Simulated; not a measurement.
# Al3NiPd2: a trial structure relaxed, part 3 of 3

Where does this trial cell of Al3NiPd2 go when cell and atoms are let free?

DFT PBE, scalar-relativistic, plane waves, PAW. The steps go on from the part before.

## 4. Full relaxation

The end of the coarse run is made exact in the group found at a tolerance of 0.06 Å and reduced to its primitive cell. The moments had died out, so spin is switched off.

The input, input.yaml:

```yaml
crystal:
  lattice:
    - [2.9380528192, 0.0, 0.0]
    - [0.0, 2.9380528192, 0.0]
    - [0.0, 0.0, 9.5769065014]
  atoms:
    - { symbol: Al, position: [0.0, 0.0, 0.8504473255] }
    - { symbol: Al, position: [0.0, 0.0, 0.1495526745] }
    - { symbol: Al, position: [0.0, 0.0, 0.5] }
    - { symbol: Ni, position: [0.5, 0.5, 0.0] }
    - { symbol: Pd, position: [0.5, 0.5, 0.3244028042] }
    - { symbol: Pd, position: [0.5, 0.5, 0.6755971958] }
basis:
  ecutwfc: 420
kpoints:
  mp_grid: { grid: [12, 12, 4] }
hamiltonian:
  xc: pbe
scf:
  occupations: { method: gaussian, width: 0.1 }
output:
  forces: true
  stress: true
  eigenvalues: true
relax:
  adjacent_minimum: "off"
  f_tol: 0.01
  max_steps: 80
  cell: { stress_tol: 0.05 }
```

Launch:

```bash
> dft run input.yaml --threads 1 --pin off --max-ram 2560MiB --backend cpu --events-out ev --progress --plain --runs-dir out
```

Output:

```text
Warning: RAYON_NUM_THREADS=1 ignored (pool sized by the plan → 1); use --threads N
Engine: dft, x86_64-unknown-linux-gnu
Pseudopotentials: kind: paw
Pseudopotential: Al, paw, valence charge 3, recommended cutoff 420 eV (normal), Al.paw
Pseudopotential: Ni, paw, valence charge 18, recommended cutoff 420 eV (normal), Ni.paw
Pseudopotential: Pd, paw, valence charge 18, recommended cutoff 420 eV (normal), Pd.paw
Functional definition: PBE
  parameter kappa = 0.804
  parameter beta = 0.06672455060314922
  exchange = pbe_x(kappa = kappa, mu = beta*pi^2/3)
  correlation = pbe_c(beta = beta)
Crystal: 6 atoms, lattice volume = 82.669 Å³
Basis set: ecut = 420 eV, 1589 PW (Γ), exchange–correlation on 40×40×144 points (8 copies of the dense FFT grid, shifted against one another)
Bands: 38, of which v1, the nominal top of the filled ones, is band 32 counted from 1 (31 counted from 0)
Symmetry: 16 space group operations
Space group: P4/mmm (ITA 123), of the structure as read, at distance tolerance 4.4e-5 Å
k-points: 84 of 576
Non-local potential: Al, projectors of the file, l = 0: 2, l = 1: 2, l = 2: 1
Non-local potential: Ni, projectors of the file, l = 0: 3, l = 1: 2, l = 2: 3, l = 3: 1
Non-local potential: Pd, projectors of the file, l = 0: 2, l = 1: 2, l = 2: 2, l = 3: 1
PAW form: soft (Blöchl's): semilocal exchange-correlation on the pseudo side does not see the compensation charge
PAW one-centre angular grid: Al, 110 points (default); XC on 64 Gauss nodes
PAW one-centre angular grid: Ni, 590 points (default); XC on 64 Gauss nodes
PAW one-centre angular grid: Pd, 590 points (default); XC on 64 Gauss nodes
Initial density: superposition of atomic densities (neutral atoms: chi_scale 0, normalization atom), corrected by the library's trained network
Initial wavefunctions: pseudopotential atomic-orbital guess
Functional: x = pbe(κ = 0.804, μ = 0.2195149727645171), c = pbe(β = 0.06672455060314922)
SCF iter   1: F=—  HF=-21402.605030 eV  |F-HF|=—  |Δ(HF+E_count)|=         —  Δρ=3.45e-3  dr2=1.60e-2  ethr=1.77e-3  ⟨swp⟩=6.9  Hψ=13281  notcnv=0  defer=4
preconditioner: auto → Kerker (q_TF=auto, 2.607 Å⁻¹)  [metal: Δε(μ)=0.003 eV  Ē_g=7.172 eV  σ=0.100 eV  W_gap=0.02  n_scr=26 (ndim 8)  ℏωp=25.5 eV  f_vac=0.000  D(μ)=2.27/eV (n_scr^D=10)]
SCF iter   2: F=—  HF=-21402.604650 eV  |F-HF|=—  |Δ(HF+E_count)|=   3.81e-4  Δρ=1.21e-3  dr2=5.16e-3  ethr=2.53e-5  ⟨swp⟩=1.4  Hψ=3986  notcnv=0  defer=5
SCF iter   3: F=—  HF=-21402.604439 eV  |F-HF|=—  |Δ(HF+E_count)|=   2.11e-4  Δρ=8.36e-4  dr2=1.90e-3  ethr=8.19e-6  ⟨swp⟩=1.0  Hψ=3069  notcnv=0  defer=5
SCF iter   4: F=—  HF=-21402.604288 eV  |F-HF|=—  |Δ(HF+E_count)|=   1.51e-4  Δρ=2.20e-4  dr2=6.12e-5  ethr=3.01e-6  ⟨swp⟩=1.2  Hψ=3088  notcnv=0  defer=5
SCF iter   5: F=—  HF=-21402.604300 eV  |F-HF|=—  |Δ(HF+E_count)|=   1.20e-5  Δρ=6.77e-5  dr2=7.89e-6  ethr=9.71e-8  ⟨swp⟩=2.0  Hψ=5173  notcnv=0  defer=5
SCF iter   6: F=—  HF=-21402.604299 eV  |F-HF|=—  |Δ(HF+E_count)|=   6.95e-7  Δρ=1.81e-5  dr2=5.02e-7  ethr=1.25e-8  ⟨swp⟩=1.7  Hψ=4013  notcnv=0  defer=5
SCF iter   7: F=-21402.604299 eV  HF=-21402.604299 eV  |F-HF|=4.43e-8  |Δ(HF+E_count)|=   2.10e-8  Δρ=7.05e-6  dr2=5.01e-8  ethr=1.59e-10  ⟨swp⟩=8.1  Hψ=13815  notcnv=0
SCF 1 converged in 7 iterations: F = -21402.604299 eV  dr2 = 5.01e-8
relax step   1: F+E_penalty+E_count = -21402.60429882 eV  Δ(F+E_penalty+E_count) = +0.000e0 eV  max|allowed force component| = 1.939e-2 eV/Å  Δτ_max = 0.0000 Å  P = -0.149 GPa  Ω = 82.669 Å³  (7 SCF iters, dr2 threshold 1.00e-7 eV, accepted)
Crystal: 6 atoms, lattice volume = 82.563 Å³
Basis set: ecut = 420 eV, 1579 PW (Γ), exchange–correlation on 40×40×144 points (8 copies of the dense FFT grid, shifted against one another)
Initial density: handed on by an earlier stage of this run
Initial wavefunctions: those handed on with the density
iter 1 solved again at ethr=7.44e-5 eV; its pass at ethr=3.10e-3 eV (dr2=4.69e-2 eV) is discarded
SCF iter   1: F=—  HF=-21402.623097 eV  |F-HF|=—  |Δ(HF+E_count)|=         —  Δρ=5.06e-3  dr2=4.68e-2  ethr=7.44e-5  ⟨swp⟩=1.1  Hψ=15147  notcnv=0
preconditioner: auto → Kerker (q_TF=auto, 2.608 Å⁻¹)  [metal: Δε(μ)=0.010 eV  Ē_g=7.170 eV  σ=0.100 eV  W_gap=0.06  n_scr=26 (ndim 8)  ℏωp=25.5 eV  f_vac=0.000  D(μ)=2.17/eV (n_scr^D=10)]
SCF iter   2: F=—  HF=-21402.621280 eV  |F-HF|=—  |Δ(HF+E_count)|=   1.82e-3  Δρ=2.00e-3  dr2=1.50e-2  ethr=7.43e-5  ⟨swp⟩=1.0  Hψ=3192  notcnv=0
SCF iter   3: F=—  HF=-21402.620325 eV  |F-HF|=—  |Δ(HF+E_count)|=   9.55e-4  Δρ=9.67e-4  dr2=2.93e-3  ethr=2.38e-5  ⟨swp⟩=1.0  Hψ=3192  notcnv=0
SCF iter   4: F=—  HF=-21402.620153 eV  |F-HF|=—  |Δ(HF+E_count)|=   1.72e-4  Δρ=3.38e-4  dr2=1.54e-4  ethr=4.65e-6  ⟨swp⟩=1.3  Hψ=3305  notcnv=0
SCF iter   5: F=—  HF=-21402.620075 eV  |F-HF|=—  |Δ(HF+E_count)|=   7.79e-5  Δρ=1.47e-4  dr2=2.13e-5  ethr=2.45e-7  ⟨swp⟩=2.0  Hψ=5128  notcnv=0
SCF iter   6: F=—  HF=-21402.620073 eV  |F-HF|=—  |Δ(HF+E_count)|=   1.93e-6  Δρ=3.50e-5  dr2=2.31e-6  ethr=3.37e-8  ⟨swp⟩=2.4  Hψ=4805  notcnv=0
SCF iter   7: F=-21402.620073 eV  HF=-21402.620073 eV  |F-HF|=1.14e-7  |Δ(HF+E_count)|=   2.19e-7  Δρ=1.47e-5  dr2=1.52e-7  ethr=9.52e-10  ⟨swp⟩=6.2  Hψ=14336  notcnv=0
SCF 2 converged in 7 iterations: F = -21402.620073 eV  dr2 = 1.52e-7
relax step   2: F+E_penalty+E_count = -21402.62007291 eV  Δ(F+E_penalty+E_count) = -1.577e-2 eV  max|allowed force component| = 1.055e-2 eV/Å  Δτ_max = 0.0042 Å  P = +0.001 GPa  Ω = 82.563 Å³  energy of the carried Pulay correction = +4.335e-5 eV  (7 SCF iters, dr2 threshold 6.00e-7 eV, accepted)
Crystal: 6 atoms, lattice volume = 82.420 Å³
Basis set: ecut = 420 eV, 1575 PW (Γ), exchange–correlation on 40×40×144 points (8 copies of the dense FFT grid, shifted against one another)
iter 1 solved again at ethr=1.91e-4 eV; its pass at ethr=3.10e-3 eV (dr2=1.20e-1 eV) is discarded
SCF iter   1: F=—  HF=-21402.637748 eV  |F-HF|=—  |Δ(HF+E_count)|=         —  Δρ=8.81e-3  dr2=1.21e-1  ethr=1.91e-4  ⟨swp⟩=2.0  Hψ=17080  notcnv=0
preconditioner: auto → Kerker (q_TF=auto, 2.609 Å⁻¹)  [metal: Δε(μ)=0.007 eV  Ē_g=7.182 eV  σ=0.100 eV  W_gap=0.04  n_scr=26 (ndim 8)  ℏωp=25.5 eV  f_vac=0.000  D(μ)=2.38/eV (n_scr^D=18)]
SCF iter   2: F=—  HF=-21402.632373 eV  |F-HF|=—  |Δ(HF+E_count)|=   5.38e-3  Δρ=3.47e-3  dr2=3.62e-2  ethr=1.91e-4  ⟨swp⟩=1.2  Hψ=3214  notcnv=0
SCF iter   3: F=—  HF=-21402.629977 eV  |F-HF|=—  |Δ(HF+E_count)|=   2.40e-3  Δρ=1.67e-3  dr2=7.63e-3  ethr=5.74e-5  ⟨swp⟩=1.3  Hψ=3227  notcnv=0
SCF iter   4: F=—  HF=-21402.629552 eV  |F-HF|=—  |Δ(HF+E_count)|=   4.25e-4  Δρ=5.27e-4  dr2=5.80e-4  ethr=1.21e-5  ⟨swp⟩=1.6  Hψ=3591  notcnv=0
SCF iter   5: F=—  HF=-21402.629257 eV  |F-HF|=—  |Δ(HF+E_count)|=   2.95e-4  Δρ=2.22e-4  dr2=7.36e-5  ethr=9.21e-7  ⟨swp⟩=2.0  Hψ=4769  notcnv=0
SCF iter   6: F=—  HF=-21402.629251 eV  |F-HF|=—  |Δ(HF+E_count)|=   6.04e-6  Δρ=5.65e-5  dr2=6.32e-6  ethr=1.17e-7  ⟨swp⟩=2.2  Hψ=4506  notcnv=0
SCF iter   7: F=-21402.629251 eV  HF=-21402.629251 eV  |F-HF|=1.22e-7  |Δ(HF+E_count)|=   5.94e-7  Δρ=1.79e-5  dr2=1.93e-7  ethr=9.52e-10  ⟨swp⟩=6.0  Hψ=17195  notcnv=0
SCF 3 converged in 7 iterations: F = -21402.629251 eV  dr2 = 1.93e-7
relax step   3: F+E_penalty+E_count = -21402.62925060 eV  Δ(F+E_penalty+E_count) = -9.178e-3 eV  max|allowed force component| = 3.642e-2 eV/Å  Δτ_max = 0.0088 Å  P = +0.234 GPa  Ω = 82.420 Å³  energy of the carried Pulay correction = +1.021e-4 eV  (7 SCF iters, dr2 threshold 6.00e-7 eV, accepted)
[... 11 lines left out ...]
relax step   4: F+E_penalty+E_count = -21402.62572603 eV  Δ(F+E_penalty+E_count) = +3.525e-3 eV  max|allowed force component| = 1.411e-1 eV/Å  Δτ_max = 0.0192 Å  P = -1.019 GPa  Ω = 83.109 Å³  energy of the carried Pulay correction = -1.791e-4 eV  (7 SCF iters, dr2 threshold 6.00e-7 eV, rejected (line search))
[... 15 lines left out ...]
relax step   5: F+E_penalty+E_count = -21402.62986768 eV  Δ(F+E_penalty+E_count) = -6.171e-4 eV  max|allowed force component| = 1.150e-2 eV/Å  Δτ_max = 0.0037 Å  P = +0.038 GPa  Ω = 82.524 Å³  energy of the carried Pulay correction = +5.938e-5 eV  (10 SCF iters, accepted)
[... 10 lines left out ...]
relax step   6: F+E_penalty+E_count = -21402.63000187 eV  Δ(F+E_penalty+E_count) = -1.342e-4 eV  max|allowed force component| = 1.836e-3 eV/Å  Δτ_max = 0.0014 Å  P = -0.018 GPa  Ω = 82.553 Å³  energy of the carried Pulay correction = +4.741e-5 eV  (6 SCF iters, dr2 threshold 7.50e-8 eV, accepted)
Basis set: ecut = 420 eV, 1551 PW (Γ), exchange–correlation on 48×48×128 points (8 copies of the dense FFT grid, shifted against one another)
Initial wavefunctions: pseudopotential atomic-orbital guess (no wavefunctions were taken with the density)
iter 1 solved again at ethr=8.30e-8 eV; its pass at ethr=3.10e-3 eV (dr2=5.23e-5 eV) is discarded
SCF iter   1: F=—  HF=-21402.629967 eV  |F-HF|=—  |Δ(HF+E_count)|=         —  Δρ=3.14e-4  dr2=2.52e-6  ethr=8.30e-8  ⟨swp⟩=3.1  Hψ=21721  notcnv=0
preconditioner: auto → Kerker (q_TF=auto, 2.608 Å⁻¹)  [metal: Δε(μ)=0.020 eV  Ē_g=7.176 eV  σ=0.100 eV  W_gap=0.11  n_scr=26 (ndim 8)  ℏωp=25.5 eV  f_vac=0.000  D(μ)=2.22/eV (n_scr^D=10)]
SCF iter   2: F=—  HF=-21402.630074 eV  |F-HF|=—  |Δ(HF+E_count)|=   1.07e-4  Δρ=1.60e-4  dr2=7.09e-7  ethr=4.00e-9  ⟨swp⟩=2.1  Hψ=4275  notcnv=0
SCF iter   3: F=—  HF=-21402.630113 eV  |F-HF|=—  |Δ(HF+E_count)|=   3.95e-5  Δρ=6.85e-6  dr2=1.72e-8  ethr=1.12e-9  ⟨swp⟩=2.3  Hψ=5249  notcnv=0
SCF iter   4: F=—  HF=-21402.630113 eV  |F-HF|=—  |Δ(HF+E_count)|=   1.71e-8  Δρ=1.96e-6  dr2=2.51e-9  ethr=2.73e-11  ⟨swp⟩=2.0  Hψ=4209  notcnv=0
SCF iter   5: F=—  HF=-21402.630113 eV  |F-HF|=—  |Δ(HF+E_count)|=   3.27e-9  Δρ=6.47e-7  dr2=4.34e-10  ethr=3.99e-12  ⟨swp⟩=1.7  Hψ=4293  notcnv=0
SCF iter   6: F=—  HF=-21402.630113 eV  |F-HF|=—  |Δ(HF+E_count)|=  4.37e-11  Δρ=3.70e-7  dr2=2.12e-10  ethr=1.00e-12  ⟨swp⟩=2.1  Hψ=3807  notcnv=0
SCF iter   7: F=—  HF=-21402.630113 eV  |F-HF|=—  |Δ(HF+E_count)|=  1.46e-11  Δρ=2.61e-7  dr2=6.75e-11  ethr=1.00e-12  ⟨swp⟩=1.0  Hψ=3192  notcnv=0
SCF iter   8: F=-21402.630113 eV  HF=-21402.630113 eV  |F-HF|=3.64e-12  |Δ(HF+E_count)|=  3.64e-12  Δρ=5.58e-8  dr2=3.58e-12  ethr=1.00e-12  ⟨swp⟩=3.1  Hψ=8895  notcnv=0
SCF 7 converged in 8 iterations: F = -21402.630113 eV  dr2 = 3.58e-12
relax step   7: F+E_penalty+E_count = -21402.63011343 eV  Δ(F+E_penalty+E_count) = -1.116e-4 eV  max|allowed force component| = 2.177e-3 eV/Å  Δτ_max = 0.0000 Å  P = -0.016 GPa  Ω = 82.553 Å³  stress off target by 2.63e-2 GPa  SCF on the basis re-selected at this cell (its energy is not comparable with the rows above)  (8 SCF iters)
basis re-selected at this cell: Δ(F+E_penalty+E_count) = -1.116e-4 eV, ΔP = +0.001 GPa vs the last step (what re-selecting the basis moved, of the pressure what is left beyond the Pulay correction that the steps carried, after the strain that the cell walked since its last selection, with what the two solves' SCF thresholds leave and, on support functions, any second-order correction that the steps lacked; it is no measure of the basis error at this ecutwfc). The dense FFT grid was sized anew with the basis: this SCF ran on 24×24×64 points, the steps before it on 20×20×72, so part of this shift can come from that change (see relax.cell in the input reference). This SCF's stress stands 2.63e-2 GPa from its target on what of the cell is left free (relax.cell.stress_tol is 5.00e-2 GPa) and its largest allowed force component is 2.18e-3 eV/Å (relax.f_tol is 1.00e-2 eV/Å): within both
SCF converged after 8 iterations
Free energy (F): -21402.630113 eV
Harris-Foulkes:  -21402.630113 eV  (|F-HF|=3.64e-12)
Internal energy: -21402.619018 eV  (E = F + TS)
E sigma→0 (E₀):  -21402.624566 eV
Entropy (-TS):   -0.011096 eV (-1.849 meV/atom)
Fermi energy:    14.837581 eV
--- Per-component energies (eV) ---
  E_band       = -753.203421
  E_kinetic    = 1388.882567
  E_local      = -9483.069871  (includes V_loc(G=0)·N_el)
  E_nonlocal   = 1099.841357
  E_hartree    = 4034.814297
  E_xc         = -545.993635
  E_vxc        = -625.804268  (∫ρ·V_xc dr)
  E_paw        = -10536.032263  (= ΣΔE_a)
  E_vpaw       = -1202.682833  (= ΣTr[D̂ρ^β])
  E_aug_tail   = 0.000964  (compensation charges beyond the density's cutoff)
  E_ewald      = -7361.062435
  E_smearing   = -0.011096  (= −TS)
  E_closure    = -0.000000  (closes the sum)
  Σ components = -21402.630113   (vs F -21402.630113, Δ=0.00e0)
--- Forces (eV/Å), atoms counted from 1 ---
  atom   1  Al     0.00000000     0.00000000    -0.00155028
  atom   2  Al     0.00000000     0.00000000     0.00155028
  atom   3  Al     0.00000000     0.00000000     0.00000000
  atom   4  Ni     0.00000000     0.00000000     0.00000000
  atom   5  Pd     0.00000000     0.00000000     0.00217664
  atom   6  Pd     0.00000000     0.00000000    -0.00217664
  max |Σ_I F_I| component: 0.00e0 eV/Å
--- Stress (GPa, compression-positive) ---
       -0.011522       0.000000       0.000000
        0.000000      -0.011522       0.000000
        0.000000       0.000000      -0.026319
  P = ⅓ Tr σ = -0.0165 GPa (-0.165 kbar)
--- Band table (eV; the first three rows and the last of 84) ---
  k-point 0: bands = ["-88.3892", "-70.3474", "-70.3463", "-48.8108", "-48.8108", "-48.7716", "-36.1175", "-36.0965", "-36.0399", "-36.0399", "-36.0384", "-36.0384", "4.2039", "5.9064", "6.1919", "9.5228", "9.5519", "9.8085", "10.0091", "10.9924", "11.3578", "11.3578", "11.7094", "11.7094", "12.0193", "12.2803", "12.3283", "13.0627", "13.0627", "13.2989", "14.1745", "14.4840", "19.1246", "19.7248", "19.7248", "21.8672", "22.0435", "22.0435"]
  k-point 1: bands = ["-88.3892", "-70.3474", "-70.3463", "-48.8108", "-48.8108", "-48.7716", "-36.1175", "-36.0965", "-36.0399", "-36.0399", "-36.0384", "-36.0384", "4.3153", "5.2764", "6.9872", "8.9320", "9.7480", "9.8128", "10.0040", "10.9944", "11.3405", "11.3405", "11.7372", "11.7372", "12.0206", "12.2810", "12.3276", "13.0483", "13.0483", "13.2989", "13.9078", "15.2613", "18.3334", "19.8847", "19.8847", "21.2728", "21.2728", "21.8897"]
  k-point 2: bands = ["-88.3892", "-70.3474", "-70.3463", "-48.8108", "-48.8108", "-48.7716", "-36.1175", "-36.0965", "-36.0399", "-36.0399", "-36.0384", "-36.0384", "4.5472", "4.8285", "7.9925", "7.9944", "9.7895", "9.8173", "9.9986", "10.9941", "11.3251", "11.3251", "11.7633", "11.7633", "12.0220", "12.2816", "12.3269", "13.0336", "13.0336", "13.2990", "13.8217", "16.2338", "17.2500", "20.1754", "20.1754", "20.7213", "20.7213", "21.9173"]
  k-point 83: bands = ["-88.3877", "-70.3360", "-70.3350", "-48.8236", "-48.8236", "-48.7693", "-36.1205", "-36.1205", "-36.1186", "-36.1186", "-36.1001", "-36.0804", "8.2167", "8.5778", "9.2729", "9.2729", "10.0914", "10.0914", "10.1905", "10.7594", "11.3974", "11.5737", "11.5737", "13.1716", "13.1871", "13.2427", "13.2427", "13.5010", "13.7819", "14.0149", "14.0149", "16.3125", "16.5005", "16.7907", "17.0345", "17.1837", "17.1837", "17.4286"]
--- Relaxed structure (6 steps of the walk, 5 accepted, 1 SCFs on fresh bases) ---
  F+E_penalty+E_count = -21402.63011343 eV   max|allowed force component| = 2.177e-3 eV/Å   (the final SCF, on the basis selected at the relaxed cell)
  cell:  # Å, volume = 82.5532 Å³
    - [2.9940127651759982, -3.247321427110135e-35, 0.0]
    - [-3.247321427110135e-35, 2.9940127651759982, 0.0]
    - [0.0, 0.0, 9.209303493763095]
  atoms:
    - { symbol: Al, position: [1.0012994012336889e-35, -2.2005114704789378e-36, 0.848987809460631] }
    - { symbol: Al, position: [9.980986572766287e-36, -2.728634223393883e-36, 0.15101219053936873] }
    - { symbol: Al, position: [-2.2346527393542473e-35, 1.080251085507842e-36, 0.4999999999999999] }
    - { symbol: Ni, position: [0.49999999999999994, 0.49999999999999994, 0.0] }
    - { symbol: Pd, position: [0.49999999999999994, 0.49999999999999994, 0.3259288199943489] }
    - { symbol: Pd, position: [0.49999999999999994, 0.49999999999999994, 0.674071180005651] }
```

Run time: 1.8 min. Hardware: 1 thread of Intel Xeon Platinum 8259CL at 2.50GHz (Skylake/Cascade Lake), shared host; peak memory 0.57 GiB.

Relaxation path:

```
step  energy from step 1 (eV/cell)  largest force component (eV/Å)  pressure (GPa)  volume (Å³)
   1                        0.0000                          0.0194           -0.15        82.67
   2                       -0.0158                          0.0105            0.00        82.56
   3                       -0.0250                          0.0364            0.23        82.42
   4                       -0.0214                          0.1411           -1.02        83.11
   5                       -0.0256                          0.0115            0.04        82.52
   6                       -0.0257                          0.0018           -0.02        82.55
   7                       -0.0258                          0.0022           -0.02        82.55
```

Step 1 is the start. Step 7 repeats the geometry before it on a plane-wave basis chosen anew for that cell, so its energy need not be comparable with the rows above. Step 4 was tried and not accepted.

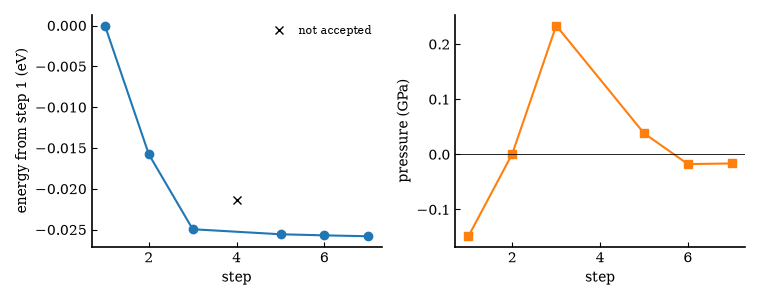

Energy and pressure along the relaxation.

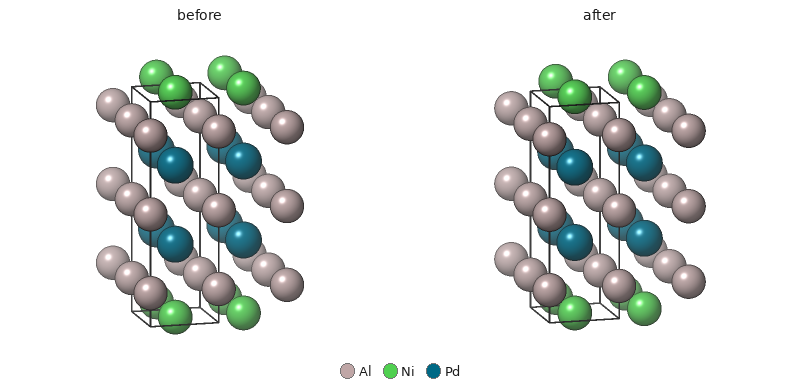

Before and after, at one scale.

|  | before | after | change |
| --- | --- | --- | --- |
| a (Å) | 2.938 | 2.994 | +1.9 % |
| b (Å) | 2.938 | 2.994 | +1.9 % |
| c (Å) | 9.577 | 9.209 | -3.8 % |
| volume (Å³/atom) | 13.78 | 13.76 | -0.1 % |
| shortest distance (Å) | 2.523 | 2.533 | +0.4 % |
| space group (0.01 Å) | P4/mmm | P4/mmm | same |

Forces and stress were held to the start's 16 operations: a distortion of lower symmetry was not tested.

## 5. Outcome

This closing draws on all 3 parts. Changes of volume or cell count from the first structure of part 1.

| quantity | value |
| --- | --- |
| symmetry at the end (tolerance 0.05 Å) | space group P4/mmm (No. 123) |
| conventional cell | a = 2.994 Å, b = 2.994 Å, c = 9.209 Å, α = 90.00°, β = 90.00°, γ = 90.00° |
| volume | 13.76 Å³/atom |
| energy over the elements | -0.78 eV/atom |
| gap on the mesh | none (metal) |

In words: The space group P4/mmm (No. 123) is kept, and the volume per atom shrinks by 4.7 % from the first guess. A negative formation energy is needed for stability but isn't enough; other structures and compounds were not set against it here. No finished test with a distortion of lower symmetry is shown, so the end may be a saddle point. A spin-polarised run here lost its starting moments, which speaks against magnetism, though one start doesn't rule it out. Other magnetic orders were not searched.
